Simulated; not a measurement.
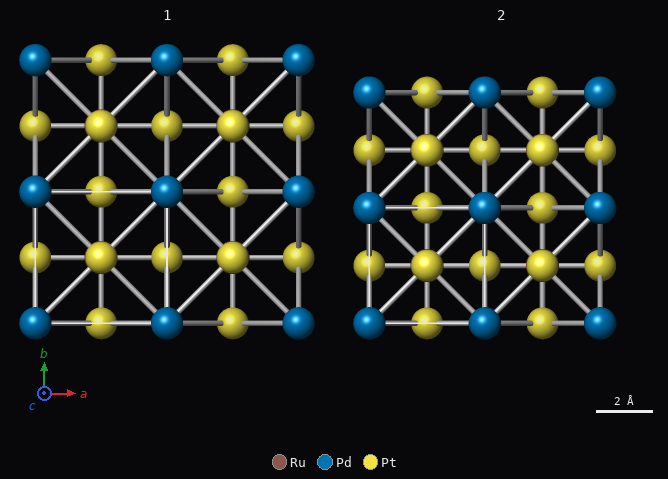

Two geometries of solid PdRuPt$_{3}$ (a generated structure, set up in Pm-3m) (coarse preliminary run), drawn at one scale. One is the start of a relaxation, the other its converged end. The picture is a ball-and-stick view of the cell of the calculation, repeated 2 × 2 × 1 with one cell outlined, seen along the c axis.

These are results of DFT PBE, scalar-relativistic, plane waves, PAW, not measurements. Settings: plane-wave cutoff 420 eV; k-point mesh 4 × 4 × 4; occupations gaussian; smearing width 0.1 eV; no spin polarisation; cell and atoms relaxed; force threshold 0.04 eV/Å; at most 70 steps.

Which geometry has the lower energy?

Answer. Structure 1 is the relaxed one. The energy falls by 1864 meV per atom in 7 accepted moves (9 points after the start). All forces vanish by symmetry, so only the cell relaxes. The pressure goes from 128.26 to 0.00 GPa. The SCF was repeated twice at an unchanged geometry on a basis and grid sized afresh for the cell, which shifted the energy by 33.8 meV per atom at most. No atom moves by more than 0.005 Å relative to the cell. The volume changes by +48.3 %, with a = b = c 4.148 → 4.731 Å (+14.0 %). Among the contacts that change: Pd–Pt 2.933 → 3.345 Å, Pt–Ru 2.074 → 2.365 Å. The space group stays Pm-3m (No. 221). The run took 51 s on 1 thread of Intel(R) Xeon(R) Processor @ 2.50GHz (Skylake/Cascade Lake), on a shared host, peak memory 0.44 GiB.

Limits of the set-up: the k-point mesh may be coarse for a cell with partly filled bands.
